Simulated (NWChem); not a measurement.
**Two attempts at C3H3 (propargyl radical)**

Aim: the charge distribution of C3H3 (propargyl radical) at UPWB6K/Sapporo-DZP.

The results are computed with NWChem 7.3.0.

2 further runs of the same task are left out: 2 set aside as unsound or not needed.

**1. The molecule**

C3H3: 6 atoms, total charge 0, spin state doublet. SMILES: `[CH]=C=C`. The coordinates come from a GFN2-xTB relaxation.

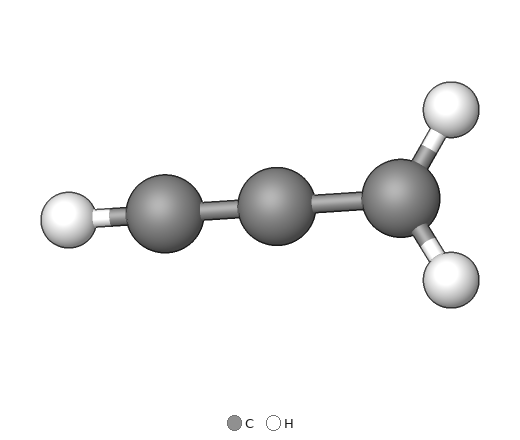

Viewed from a chosen angle; carbon grey, hydrogen white.

**2. The input as first written**

calc.nw

```
start calc
title "C3H3"
memory total 2200 mb
geometry units angstrom noautoz
C     -1.292660    -0.369350    -0.657880
C      0.950790     0.570810     1.502800
C      0.927500     0.266680     0.472090
H     -2.197040    -0.631850    -1.119050
H      1.851370     0.231880    -0.076190
H      0.950790     0.570810     1.502800
end
basis "ao basis" spherical bse
* library Sapporo-DZP
end
dft
xc pwb6k
mult 2
grid medium
convergence energy 1e-06
direct
iterations 100
mulliken
print low
end
property
efieldgrad
efield
end
task dft property
```

Command:

```
$ nwchem calc.nw > calc.out
```

Log:

```text
Northwest Computational Chemistry Package (NWChem) 7.3.0
             --------------------------------------------------------

           Job information
           ---------------

    nwchem branch   = 7.3.0
    use scalapack   = T
    input           = calc.nw
    prefix          = calc.
    data base       = ./calc.db
    status          = startup
    nproc           =        1

           Memory information
           ------------------

    heap     =     72089600 doubles =      550.0 Mbytes
    stack    =     72089597 doubles =      550.0 Mbytes
    global   =    144179200 doubles =     1100.0 Mbytes (distinct from heap & stack)
    total    =    288358397 doubles =     2200.0 Mbytes
    verify   = yes
    hardfail = no

           Directory information
           ---------------------

  0 permanent = .
  0 scratch   = .

[... 33 lines left out ...]
            Nuclear Dipole moment (a.u.)
[... 48 lines left out ...]
  ************ WARNING ******************
[... 2 lines left out ...]
  ************ WARNING ******************
[... 4 lines left out ...]
 geom_input: geom_verify_coords failed                 911
[... 6 lines left out ...]
 There is an error related to the specified geometry
[... 2 lines left out ...]
0:geom_input: geom_verify_coords failed:Received an Error in Communication
  Errorcode: 911
```

Wall time 0.6 s (1 thread of Intel Xeon Platinum 8488C (Sapphire Rapids), shared host); peak memory 0.21 GiB.

**3. Reading the log**

The program broke off before the end.

The telling line is `There is an error related to the specified geometry`. Cause: two atoms lie on top of or far too near each other. As the program read them, the closest atoms are 0.00 Å apart, against 1.05 Å in the sound input.

**4. The mended input**

calc.nw

```
start calc
title "C3H3 properties"
memory total 2200 mb
charge 0

geometry noautoz
 C       -1.292660      -0.369350      -0.657880
 C       -0.239960      -0.068180      -0.121770
 C        0.927500       0.266680       0.472090
 H       -2.197040      -0.631850      -1.119050
 H        1.851370       0.231880      -0.076190
 H        0.950790       0.570810       1.502800
end

basis spherical bse
 * library Sapporo-DZP
end

dft
 xc pwb6k
 mult 2
 grid medium
 convergence energy 1e-06
 direct
 iterations 150
 mulliken
end

property
 efieldgrad
 efield
 moldenfile
 molden_norm janpa
end

task dft property
```

Command:

```
$ nwchem calc.nw > calc.out
```

Log:

```text
[...]
 Group name             Cs
[...]
          Wavefunction type:  spin polarized.
          No. of atoms     :     6
          No. of electrons :    21
[...]
          Charge           :     0
          Spin multiplicity:     2
[...]
          AO basis - number of functions:    57
[...]
              XC Information
              --------------
                        PWB6K Method XC Functional
                     Hartree-Fock (Exact) Exchange  0.460
                     PWB6K GGA Exchange Functional  0.540
                       PWB6K Correlation Potential  1.000
[...]
 d= 0,ls=0.0,diis     1   -116.0204820278 -1.70D+02  5.18D-03  4.34D-02     1.0
[...]
 d= 0,ls=0.0,diis    12   -116.0520730570 -1.19D-08  1.14D-06  1.71D-09     7.9
[...]
         Total DFT energy =     -116.052073057040
      One electron energy =     -261.046396091482
           Coulomb energy =      108.552430078370
    Exchange-Corr. energy =      -17.388666692279
 Nuclear repulsion energy =       53.830559648352
[...]
      Total Density - Mulliken Population Analysis
     ---------------------------------------------
    Atom       Charge   Shell Charges
 -----------   ------   -------------------------------------------------------
    1 C    6     6.50   2.00  0.74  0.97  2.01  0.73  0.05
    2 C    6     5.49   2.00  0.75  0.26  2.04  0.34  0.09
    3 C    6     6.05   2.00  0.75  0.25  2.06  0.94  0.06
    4 H    1     1.05   0.74  0.27  0.04
    5 H    1     0.96   0.75  0.18  0.04
    6 H    1     0.96   0.75  0.18  0.04
[...]
      <S2> =      0.7821 (Exact =     0.7500)
[...]
```

Run time: 8.7 s. Hardware: 1 thread of Intel Xeon Platinum 8488C (Sapphire Rapids), shared host; peak memory 0.11 GiB.

Atomic charges (e):

| atom | Mulliken | Löwdin |
| --- | --- | --- |
| C1 | -0.500 | +0.000 |
| C2 | +0.510 | -0.060 |
| C3 | -0.050 | -0.030 |
| H4 | -0.050 | +0.010 |
| H5 | +0.040 | +0.040 |
| H6 | +0.040 | +0.040 |

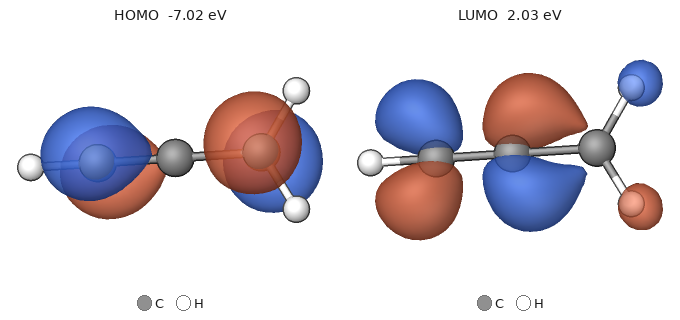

Frontier orbitals of this run (spin up), surfaces at ±0.2 Å^-3/2.

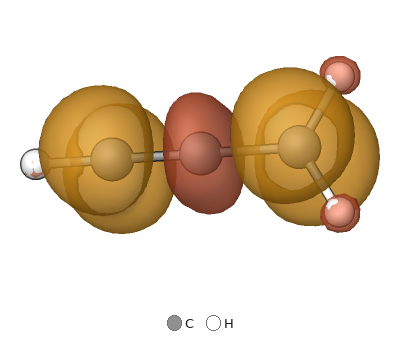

Spin density, surfaces at ±0.03 e/Å³.

**5. Results**

At UPWB6K/Sapporo-DZP:

| quantity | value |
| --- | --- |
| total energy | -116.05207 Eh |
| dipole moment | 0.05 D |
| HOMO energy (highest over α and β) | -7.02 eV |
| LUMO energy (lowest over α and β) | -1.48 eV |
| ⟨S²⟩ | 0.782 |
